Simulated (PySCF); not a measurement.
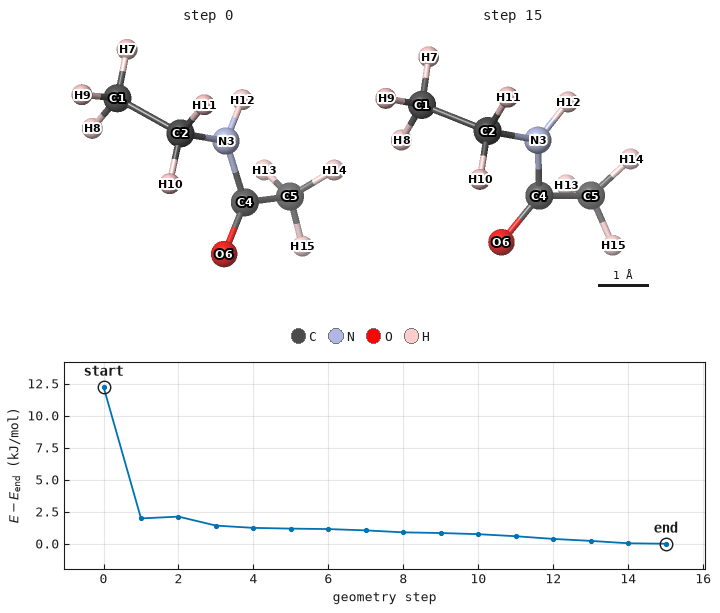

First and last geometry of a relaxation of C4H9NO, with the history of the run. The picture is a ball-and-stick view, seen from a free direction.

The start comes from GFN2-xTB. Its atoms were then displaced at random by about 0.01 Å.

The calculation used PBE0-D3(BJ)/def2-TZVP geometry optimisation, gas phase in PySCF 2.14.0, density-fitted response routines. 

**Read the history and describe the run.**

It converged. The energy falls by 12.2 kJ/mol in 15 geometry steps. O6 moves most after the best rigid fit: 0.72 Å. Largest moves by element: O 0.72 Å, H 0.59 Å, C 0.25 Å, N 0.21 Å. Among the contacts that change: N3–C4 1.396 → 1.356 Å, C1–H7 1.065 → 1.093 Å, C4–C5 1.486 → 1.508 Å, C1–H9 1.110 → 1.093 Å. Bond angles that change, for instance: C5–C4–O6 126.2° → 122.1°, C4–C5–H14 110.4° → 113.4°, C2–N3–C4 124.4° → 121.6°. Among other motions, groups turn about C4–C5 by about 40°, C2–N3 by about 30°. Cost: 6.1 min on 1 thread of Arm Neoverse V1 (shared host).
